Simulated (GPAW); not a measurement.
## Property calculation, with input and output: MnN₂H₄

System: MnN₂H₄ (Mn(NH2)2), multiplicity 6, SMILES [NH2][Mn][NH2].
Method: LDA (PW92)/dzp, UKS, scalar-relativistic datasets (GPAW 26.7.0).

The geometry comes from this level: GFN2-xTB.

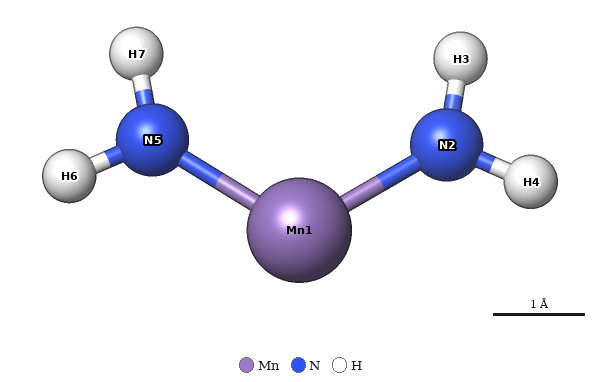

Figure 1. The input geometry (ball-and-stick view, seen at an oblique angle; atoms are numbered from 1 in the order of the input). Sticks mark near contacts. Bond lengths as drawn: H–N 1.02 Å and Mn–N 1.92 Å.

**The input (calc.py)**
```python
import numpy as np
from ase import Atoms
from ase.units import Debye
from gpaw import GPAW

# Structure
atoms = Atoms(['Mn', 'N', 'H', 'H', 'N', 'H', 'H'],
    positions=[[  0.587560,  -0.861300,  -0.020000],
               [  0.049940,  -0.030170,   1.626050],
               [ -0.516000,   0.798480,   1.797990],
               [  0.304440,  -0.382620,   2.545760],
               [ -0.028320,  -0.000360,  -1.621710],
               [  0.194520,  -0.356020,  -2.548090],
               [ -0.592150,   0.831990,  -1.780000]])
atoms.center(vacuum=4.5)
atoms.set_initial_magnetic_moments([5 / len(atoms)] * len(atoms))

# Ground state
gpaw_calc = GPAW(mode='lcao',
                 symmetry='off',
                 occupations={'name': 'fermi-dirac', 'width': 0.02, 'fixmagmom': True},
                 h=0.2,
                 basis='dzp',
                 maxiter=100,
                 xc='LDA',
                 txt='-')
atoms.calc = gpaw_calc

energy = atoms.get_potential_energy()
print(f'Energy = {energy:.5f} eV')
forces = atoms.get_forces()
print('Forces (eV/Ang)')
for symbol, f in zip(atoms.symbols, forces):
    print(f'{symbol:2} {f[0]:9.4f} {f[1]:9.4f} {f[2]:9.4f}')
dipole = atoms.get_dipole_moment() / Debye
print(f'Dipole: {np.linalg.norm(dipole):.3f} D')
```

Run on 1 thread of Intel Xeon @ 2.70GHz, 189 GiB of memory available, shared host.

Run as:
```bash
OMP_NUM_THREADS=1 python calc.py
```

**What the program printed**
```
__  _  _
 | _ |_)|_||  |
 |__||  | ||/\| - 26.7.0

units:  Angstrom and eV
cores:  1
OpenMP: False

Versions:
  Python: 3.12.14
  ASE:    3.29.0
  Numpy:  2.5.5
  Scipy:  1.18.1
  Libxc:  7.0.0

Input parameters:
  mode=LCAO(),
  basis={'default': 'dzp'},
  h=0.2,
  maxiter=100,
  occupations=Occupations(name='fermi-dirac', width=0.02, fixmagmom=True),
  symmetry=Symmetry(point_group=False, time_reversal=False),
  xc=XC(name='LDA')
        .------------------------.
       /|                        |
      / |                        |
     /  |                        |
    /   |                        |
   /    |                        |
  /     |                        |
 *      |                        |
 |      |                        |
 |      |       H H              |
 |      |        N               |
 |      |                        |
 |      |                        |
 |      |         Mn             |
 |      |       HN               |
 |      |        H               |
 |      |                        |
 |      .------------------------.
 |     /                        /
 |    /                        /
 |   /                        /
 |  /                        /
 | /                        /
 |/                        /
 *------------------------*

Atoms  # Å, Bohr magnetons
|   | symbol |        x |        y |        z |    initial magnetic moments |
|---|--------|----------|----------|----------|-----------------------------|
| 0 |     Mn | 5.679710 | 4.500000 | 7.028090 | ( 0.0000,  0.0000,  0.7143) |
| 1 |      N | 5.142090 | 5.331130 | 8.674140 | ( 0.0000,  0.0000,  0.7143) |
| 2 |      H | 4.576150 | 6.159780 | 8.846080 | ( 0.0000,  0.0000,  0.7143) |
| 3 |      H | 5.396590 | 4.978680 | 9.593850 | ( 0.0000,  0.0000,  0.7143) |
| 4 |      N | 5.063830 | 5.360940 | 5.426380 | ( 0.0000,  0.0000,  0.7143) |
| 5 |      H | 5.286670 | 5.005280 | 4.500000 | ( 0.0000,  0.0000,  0.7143) |
| 6 |      H | 4.500000 | 6.193290 | 5.268090 | ( 0.0000,  0.0000,  0.7143) |

Unit cell  # Å
| periodic |         x |         y |         z |   lengths |    angles |
|----------|-----------|-----------|-----------|-----------|-----------|
|       no | 10.179710 |  0.000000 |  0.000000 | 10.179710 | 90.000000 |
|       no |  0.000000 | 10.693290 |  0.000000 | 10.693290 | 90.000000 |
|       no |  0.000000 |  0.000000 | 14.093850 | 14.093850 | 90.000000 |

Number of symmetries: 1
Symmetry operations  # r_c * U_cc + t_c -> r_c
|   | kind |            matrix            |
|---|------|------------------------------|
| 0 |  E   |  1, 0, 0,  0, 1, 0,  0, 0, 1 |

BZ-sampling:
  Number of BZ points: 1
  Number of IBZ points: 1

  Monkhorst-Pack size: [1, 1, 1]
  Monkhorst-Pack shift: [0, 0, 0]

K-points  # in reciprocal-cell coordinates
|   |                                coordinates |     weight |
|---|--------------------------------------------|------------|
| 0 | (  0.00000000,   0.00000000,   0.00000000) | 1.00000000 |

basis functions: 75
Spin-components: 2 (collinear spins)
Bands:           25
Projectors:      28
Spin-degeneracy: 1
Datatype:        <class 'float'>

  Storage: CPU
  Wave functions: 30_000 bytes (30_000 per core)

Parallelization:
  kpt:    1
  domain: 1
  band:   1

Density:
  Valence electrons: 29.0
  Components: 2
  Grid points: [52 52 72]
  Charge: 0.0  # |e|

Potential:
  Grid points: [52 52 72]

species:
  Mn:
    name:    Manganese
    Z:       25.0
    valence: 15
    core:    10
    charge:  0.0  # [|e|]
    file:    Mn.LDA.gz
    compensation charges:
      type: gauss
      rc: 0.38  # [Å]
      lmax: 2
    cutoffs:
      filter: 2.14  # [Å]
      core: 0.86  # [Å]
    projectors
    | kind |    occ | energy [eV] | rcut [Å] |
    |------|--------|-------------|----------|
    |   3s |  2.000 |     -85.387 |    1.275 |
    |   4s |  2.000 |      -5.282 |    1.275 |
    |   3p |  6.000 |     -54.493 |    1.281 |
    |   4p |  0.000 |      -1.471 |    1.281 |
    |   3d |  5.000 |      -7.009 |    1.138 |
    |    d |        |      20.203 |    1.138 |

    LCAO basis set for Mn:
      Name: dzp
      File: Mn.dzp.basis.gz
      Number of radial functions: 11
      Number of spherical harmonics: 29
        l=0, rc=2.9688 Bohr: 3s-sz confined orbital
        l=0, rc=9.0938 Bohr: 4s-sz confined orbital
        l=1, rc=3.3125 Bohr: 3p-sz confined orbital
        l=1, rc=12.5312 Bohr: 4p-sz confined orbital
        l=2, rc=5.3906 Bohr: 3d-sz confined orbital
        l=0, rc=2.0000 Bohr: 3s-dz split-valence wave
        l=0, rc=5.3906 Bohr: 4s-dz split-valence wave
        l=1, rc=2.2812 Bohr: 3p-dz split-valence wave
        l=1, rc=7.6719 Bohr: 4p-dz split-valence wave
        l=2, rc=3.2656 Bohr: 3d-dz split-valence wave
        l=1, rc=9.0938 Bohr: p-type Gaussian polarization
      Number of RI-basis functions 0

  N:
    name:    Nitrogen
    Z:       7.0
    valence: 5
    core:    2
    charge:  0.0  # [|e|]
    file:    N.LDA.gz
    compensation charges:
      type: gauss
      rc: 0.18  # [Å]
      lmax: 2
    cutoffs:
      filter: 1.11  # [Å]
      core: 0.96  # [Å]
    projectors
    | kind |    occ | energy [eV] | rcut [Å] |
    |------|--------|-------------|----------|
    |   2s |  2.000 |     -18.420 |    0.603 |
    |   2p |  3.000 |      -7.237 |    0.529 |
    |    s |        |       8.791 |    0.603 |
    |    p |        |      19.974 |    0.529 |
    |    d |        |       0.000 |    0.577 |

    LCAO basis set for N:
      Name: dzp
      File: N.dzp.basis.gz
      Number of radial functions: 5
      Number of spherical harmonics: 13
        l=0, rc=4.8594 Bohr: 2s-sz confined orbital
        l=1, rc=6.0625 Bohr: 2p-sz confined orbital
        l=0, rc=2.6094 Bohr: 2s-dz split-valence wave
        l=1, rc=3.2656 Bohr: 2p-dz split-valence wave
        l=2, rc=6.0625 Bohr: d-type Gaussian polarization
      Number of RI-basis functions 0

  H:
    name:    Hydrogen
    Z:       1.0
    valence: 1
    core:    0
    charge:  0.0  # [|e|]
    file:    H.LDA.gz
    compensation charges:
      type: gauss
      rc: 0.15  # [Å]
      lmax: 2
    cutoffs:
      filter: 0.85  # [Å]
      core: 0.53  # [Å]
    projectors
    | kind |    occ | energy [eV] | rcut [Å] |
    |------|--------|-------------|----------|
    |   1s |  1.000 |      -6.353 |    0.476 |
    |    s |        |      20.858 |    0.476 |
    |    p |        |       0.000 |    0.476 |

    LCAO basis set for H:
      Name: dzp
      File: H.dzp.basis.gz
      Number of radial functions: 3
      Number of spherical harmonics: 5
        l=0, rc=6.4219 Bohr: 1s-sz confined orbital
        l=0, rc=3.6094 Bohr: 1s-dz split-valence wave
        l=1, rc=6.4219 Bohr: p-type Gaussian polarization
      Number of RI-basis functions 0

Reference energy: -34445.736694  # eV

eigensolver:
  <gpaw.new.lcao.eigensolver.LCAOEigensolver object at 0x7f95875ae8a0>
density mixing:
  MSR1-Mixer
  Pratt-step length: 0.05
  Maximum mixing coefficient: 0.75
  Old densities: 10
  SVD Regularization: 0.005
  Good broyden scale: 1.0
  Trust region scale: 1.0
  Backstep threshold: 4.0
  History deletion threshold: 6.0
  Fourier metric: weight=20.0, sigma=0.015

occupation numbers:
  Fixed magnetic moment: 5.000
  Fermi-Dirac:
    width: 0.0200  # eV

FastPoissonSolver using
    Stencil: 6*3+1=19 point O(h^6) finite-difference Laplacian
    FFT axes: []
    FST axes: [np.int64(0), np.int64(1), np.int64(2)]

xc functional:
  name: None
interpolation: tri-quintic # 5. degree polynomial

        .------------------------.
       /|                        |
      / |                        |
     /  |                        |
    /   |                        |
   /    |                        |
  /     |                        |
 *      |                        |
 |      |                        |
 |      |       H H              |
 |      |        N               |
 |      |                        |
 |      |                        |
 |      |         Mn             |
 |      |       HN               |
 |      |        H               |
 |      |                        |
 |      .------------------------.
 |     /                        /
 |    /                        /
 |   /                        /
 |  /                        /
 | /                        /
 |/                        /
 *------------------------*

Atoms  # Å, Bohr magnetons
|   | symbol |        x |        y |        z |    initial magnetic moments |
|---|--------|----------|----------|----------|-----------------------------|
| 0 |     Mn | 5.679710 | 4.500000 | 7.028090 | ( 0.0000,  0.0000,  0.7143) |
| 1 |      N | 5.142090 | 5.331130 | 8.674140 | ( 0.0000,  0.0000,  0.7143) |
| 2 |      H | 4.576150 | 6.159780 | 8.846080 | ( 0.0000,  0.0000,  0.7143) |
| 3 |      H | 5.396590 | 4.978680 | 9.593850 | ( 0.0000,  0.0000,  0.7143) |
| 4 |      N | 5.063830 | 5.360940 | 5.426380 | ( 0.0000,  0.0000,  0.7143) |
| 5 |      H | 5.286670 | 5.005280 | 4.500000 | ( 0.0000,  0.0000,  0.7143) |
| 6 |      H | 4.500000 | 6.193290 | 5.268090 | ( 0.0000,  0.0000,  0.7143) |

Unit cell  # Å
| periodic |         x |         y |         z |   lengths |    angles |
|----------|-----------|-----------|-----------|-----------|-----------|
|       no | 10.179710 |  0.000000 |  0.000000 | 10.179710 | 90.000000 |
|       no |  0.000000 | 10.693290 |  0.000000 | 10.693290 | 90.000000 |
|       no |  0.000000 |  0.000000 | 14.093850 | 14.093850 | 90.000000 |

Number of symmetries: 1
Symmetry operations  # r_c * U_cc + t_c -> r_c
|   | kind |            matrix            |
|---|------|------------------------------|
| 0 |  E   |  1, 0, 0,  0, 1, 0,  0, 0, 1 |

BZ-sampling:
  Number of BZ points: 1
  Number of IBZ points: 1

  Monkhorst-Pack size: [1, 1, 1]
  Monkhorst-Pack shift: [0, 0, 0]

K-points  # in reciprocal-cell coordinates
|   |                                coordinates |     weight |
|---|--------------------------------------------|------------|
| 0 | (  0.00000000,   0.00000000,   0.00000000) | 1.00000000 |

basis functions: 75
Spin-components: 2 (collinear spins)
Bands:           25
Projectors:      28
Spin-degeneracy: 1
Datatype:        <class 'float'>

  Storage: CPU
  Wave functions: 30_000 bytes (30_000 per core)

Parallelization:
  kpt:    1
  domain: 1
  band:   1

Density:
  Valence electrons: 29.0
  Components: 2
  Grid points: [52 52 72]
  Charge: 0.0  # |e|

Potential:
  Grid points: [52 52 72]

species:
  Mn:
    name:    Manganese
    Z:       25.0
    valence: 15
    core:    10
    charge:  0.0  # [|e|]
    file:    Mn.LDA.gz
    compensation charges:
      type: gauss
      rc: 0.38  # [Å]
      lmax: 2
    cutoffs:
      filter: 2.14  # [Å]
      core: 0.86  # [Å]
    projectors
    | kind |    occ | energy [eV] | rcut [Å] |
    |------|--------|-------------|----------|
    |   3s |  2.000 |     -85.387 |    1.275 |
    |   4s |  2.000 |      -5.282 |    1.275 |
    |   3p |  6.000 |     -54.493 |    1.281 |
    |   4p |  0.000 |      -1.471 |    1.281 |
    |   3d |  5.000 |      -7.009 |    1.138 |
    |    d |        |      20.203 |    1.138 |

    LCAO basis set for Mn:
      Name: dzp
      File: Mn.dzp.basis.gz
      Number of radial functions: 11
      Number of spherical harmonics: 29
        l=0, rc=2.9688 Bohr: 3s-sz confined orbital
        l=0, rc=9.0938 Bohr: 4s-sz confined orbital
        l=1, rc=3.3125 Bohr: 3p-sz confined orbital
        l=1, rc=12.5312 Bohr: 4p-sz confined orbital
        l=2, rc=5.3906 Bohr: 3d-sz confined orbital
        l=0, rc=2.0000 Bohr: 3s-dz split-valence wave
        l=0, rc=5.3906 Bohr: 4s-dz split-valence wave
        l=1, rc=2.2812 Bohr: 3p-dz split-valence wave
        l=1, rc=7.6719 Bohr: 4p-dz split-valence wave
        l=2, rc=3.2656 Bohr: 3d-dz split-valence wave
        l=1, rc=9.0938 Bohr: p-type Gaussian polarization
      Number of RI-basis functions 0

  N:
    name:    Nitrogen
    Z:       7.0
    valence: 5
    core:    2
    charge:  0.0  # [|e|]
    file:    N.LDA.gz
    compensation charges:
      type: gauss
      rc: 0.18  # [Å]
      lmax: 2
    cutoffs:
      filter: 1.11  # [Å]
      core: 0.96  # [Å]
    projectors
    | kind |    occ | energy [eV] | rcut [Å] |
    |------|--------|-------------|----------|
    |   2s |  2.000 |     -18.420 |    0.603 |
    |   2p |  3.000 |      -7.237 |    0.529 |
    |    s |        |       8.791 |    0.603 |
    |    p |        |      19.974 |    0.529 |
    |    d |        |       0.000 |    0.577 |

    LCAO basis set for N:
      Name: dzp
      File: N.dzp.basis.gz
      Number of radial functions: 5
      Number of spherical harmonics: 13
        l=0, rc=4.8594 Bohr: 2s-sz confined orbital
        l=1, rc=6.0625 Bohr: 2p-sz confined orbital
        l=0, rc=2.6094 Bohr: 2s-dz split-valence wave
        l=1, rc=3.2656 Bohr: 2p-dz split-valence wave
        l=2, rc=6.0625 Bohr: d-type Gaussian polarization
      Number of RI-basis functions 0

  H:
    name:    Hydrogen
    Z:       1.0
    valence: 1
    core:    0
    charge:  0.0  # [|e|]
    file:    H.LDA.gz
    compensation charges:
      type: gauss
      rc: 0.15  # [Å]
      lmax: 2
    cutoffs:
      filter: 0.85  # [Å]
      core: 0.53  # [Å]
    projectors
    | kind |    occ | energy [eV] | rcut [Å] |
    |------|--------|-------------|----------|
    |   1s |  1.000 |      -6.353 |    0.476 |
    |    s |        |      20.858 |    0.476 |
    |    p |        |       0.000 |    0.476 |

    LCAO basis set for H:
      Name: dzp
      File: H.dzp.basis.gz
      Number of radial functions: 3
      Number of spherical harmonics: 5
        l=0, rc=6.4219 Bohr: 1s-sz confined orbital
        l=0, rc=3.6094 Bohr: 1s-dz split-valence wave
        l=1, rc=6.4219 Bohr: p-type Gaussian polarization
      Number of RI-basis functions 0

Reference energy: -34445.736694  # eV

eigensolver:
  <gpaw.new.lcao.eigensolver.LCAOEigensolver object at 0x7f9585197b30>
density mixing:
  MSR1-Mixer
  Pratt-step length: 0.05
  Maximum mixing coefficient: 0.75
  Old densities: 10
  SVD Regularization: 0.005
  Good broyden scale: 1.0
  Trust region scale: 1.0
  Backstep threshold: 4.0
  History deletion threshold: 6.0
  Fourier metric: weight=20.0, sigma=0.015

occupation numbers:
  Fixed magnetic moment: 5.000
  Fermi-Dirac:
    width: 0.0200  # eV

FastPoissonSolver using
    Stencil: 6*3+1=19 point O(h^6) finite-difference Laplacian
    FFT axes: []
    FST axes: [np.int64(0), np.int64(1), np.int64(2)]

xc functional:
  name: None
interpolation: tri-quintic # 5. degree polynomial

Initialization done in: 5.024 s

convergence criteria:
- Maximum [total energy] change in last 3 cyles: 0.0005 eV / valence electron
- Maximum integral of absolute [dens]ity change: 0.0001 electrons / valence electron
- Maximum integral of absolute [eigenst]ate change: 4e-08 eV^2 / valence electron
maximum number of iterations: 100

SCF iterations
|iter     |     time |      energy | eigst |  dens |  magmom |
|---------|----------|-------------|-------|-------|---------|
|iter:   1| 00:00:05 |  -36.824110 |      c|       |  +5.0239|
|iter:   2| 00:00:06 |  -36.361477 |      c| -0.43 |  +5.0227|
|iter:   3| 00:00:07 |  -44.542638 |      c| -0.45 |  +5.0068|
|iter:   4| 00:00:08 |  -41.923254 |      c| -0.57 |  +5.0087|
|iter:   5| 00:00:09 |  -37.517839 |      c| -0.55 |  +5.0067|
|iter:   6| 00:00:10 |  -37.830384 |      c| -0.81 |  +5.0004|
|iter:   7| 00:00:10 |  -37.987789 |      c| -1.30 |  +4.9988|
|iter:   8| 00:00:11 |  -37.907411 |      c| -1.44 |  +4.9997|
|iter:   9| 00:00:12 |  -37.905339 |      c| -2.07 |  +4.9999|
|iter:  10| 00:00:13 |  -37.906546c|      c| -2.29 |  +5.0000|
|iter:  11| 00:00:14 |  -37.906539c|      c| -2.80 |  +5.0000|
|iter:  12| 00:00:15 |  -37.906534c|      c| -3.07 |  +5.0000|
|iter:  13| 00:00:16 |  -37.906539c|      c| -3.49 |  +5.0000|
|iter:  14| 00:00:17 |  -37.906539c|      c| -4.24c|  +5.0000|

Converged in 14 steps
SCF loop duration: 11.764 s (0.840 s/step)
Energy contributions relative to reference atoms: (reference = -34445.736694)

Energy contributions:
  Kinetic:          39.895993
  Coulomb:         -38.072132
  Zero:              0.758378
  External:          0.000000
  Xc:              -40.488778
  Entropy:          -0.000000
  Spinorbit:         0.000000
  ----------------------------
  Free energy:     -37.906539
  Extrapolated:    -37.906539

dipole moment: (0.201449, -0.296350, -0.012392)  # |e|*Ang

Total magnetic moment: (0.000000, 0.000000, 5.000020)

Local magnetic moments
|        x |        y |         z |
|----------|----------|-----------|
| 0.000000 | 0.000000 |  4.108086 |  # Mn   0
| 0.000000 | 0.000000 |  0.039359 |  # N    1
| 0.000000 | 0.000000 | -0.000272 |  # H    2
| 0.000000 | 0.000000 |  0.007528 |  # H    3
| 0.000000 | 0.000000 |  0.039815 |  # N    4
| 0.000000 | 0.000000 |  0.007474 |  # H    5
| 0.000000 | 0.000000 | -0.000332 |  # H    6

Fermi levels: -3.308, -4.557
Eigenvalues  # (at kpt = [0.000, 0.000, 0.000])
| band index |      eig [eV] | occ [0-1] |      eig [eV] | occ [0-1] |
|------------|---------------|-----------|---------------|-----------|
|          0 |       -84.213 |     1.000 |       -79.919 |     1.000 |
|        ... |               |           |               |           |
|          7 |       -10.449 |     1.000 |       -10.333 |     1.000 |
|          8 |        -9.137 |     1.000 |        -8.568 |     1.000 |
|          9 |        -8.808 |     1.000 |        -7.997 |     1.000 |
|         10 |        -6.595 |     1.000 |        -5.057 |     1.000 |
|         11 |        -6.436 |     1.000 |        -5.020 |     1.000 |
|         12 |        -6.089 |     1.000 |        -2.628 |     0.000 |
|         13 |        -5.660 |     1.000 |        -2.285 |     0.000 |
|         14 |        -4.849 |     1.000 |        -2.103 |     0.000 |
|         15 |        -4.463 |     1.000 |        -1.577 |     0.000 |
|         16 |        -3.780 |     1.000 |        -1.417 |     0.000 |
|         17 |        -2.524 |     0.000 |        -1.008 |     0.000 |
|         18 |         0.241 |     0.000 |         0.860 |     0.000 |
|         19 |         0.730 |     0.000 |         1.016 |     0.000 |
|         20 |         1.160 |     0.000 |         1.364 |     0.000 |
|         21 |         3.069 |     0.000 |         3.368 |     0.000 |
|        ... |               |           |               |           |
|         24 |         4.461 |     0.000 |         4.914 |     0.000 |

Gap: 1.152 eV
Transition (v -> c):
  (s=0, k=0, n=16, [0.00, 0.00, 0.00]) -> (s=1, k=0, n=12, [0.00, 0.00, 0.00])
No difference between direct/indirect transitions
vacuum-level: 0.000  # V
Energy = -37.90654 eV

Forces  # eV/Ang
|        x |        y |        z |
|----------|----------|----------|
| -1.42973 |  2.09702 |  0.07980 |  # Mn   0
|  1.06633 | -1.37964 | -0.74728 |  # N    1
| -0.43606 |  0.60934 | -0.35019 |  # H    2
|  0.24752 | -0.35137 |  0.74043 |  # H    3
|  0.76926 | -1.25561 |  0.64876 |  # N    4
|  0.21971 | -0.34608 | -0.78838 |  # H    5
| -0.41439 |  0.64179 |  0.39291 |  # H    6

Force computation time: 0.448  # s
Forces (eV/Ang)
Mn   -1.4297    2.0970    0.0798
N     1.0663   -1.3796   -0.7473
H    -0.4361    0.6093   -0.3502
H     0.2475   -0.3514    0.7404
N     0.7693   -1.2556    0.6488
H     0.2197   -0.3461   -0.7884
H    -0.4144    0.6418    0.3929
Dipole: 1.722 D
```

**Results in brief**

- outcome: converged
- energy relative to the program's reference atoms: −37.9065 eV
- basis functions: 75
- largest force: 2.539 eV/Å
- dipole moment: 1.72 D
- wall time: 18 s
- peak memory: 0.67 GiB
